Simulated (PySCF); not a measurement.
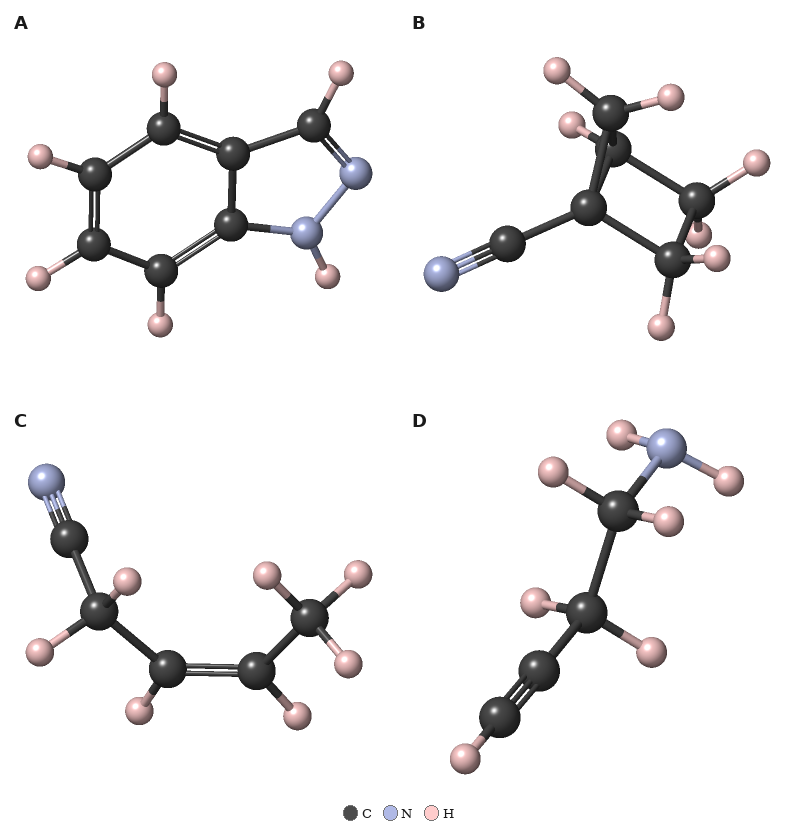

Source: calculation with PySCF.

```xyz
13
charge 0, multiplicity 1
C     1.8149    0.0185   -0.2215
C     0.8033   -0.6739    0.6289
C    -0.4869   -0.4019    0.7467
C    -1.2425    0.6857    0.0294
C    -2.0747    0.0969   -0.9918
N    -2.7276   -0.3890   -1.7942
H     2.2206   -0.6856   -0.9480
H     2.6427    0.3647    0.3972
H     1.4046    0.8666   -0.7615
H     1.2038   -1.4948    1.2108
H    -1.1004   -1.0116    1.3964
H    -1.8914    1.2190    0.7316
H    -0.5709    1.4060   -0.4418
```

Which picture belongs to the input above?

C. The file holds C5H7N, `C/C=C\CC#N`.

Timing: 4 timed runs behind this (inputs of 12 to 15 atoms) took 15 to 42 s of wall time each, on one thread (processor not recorded).
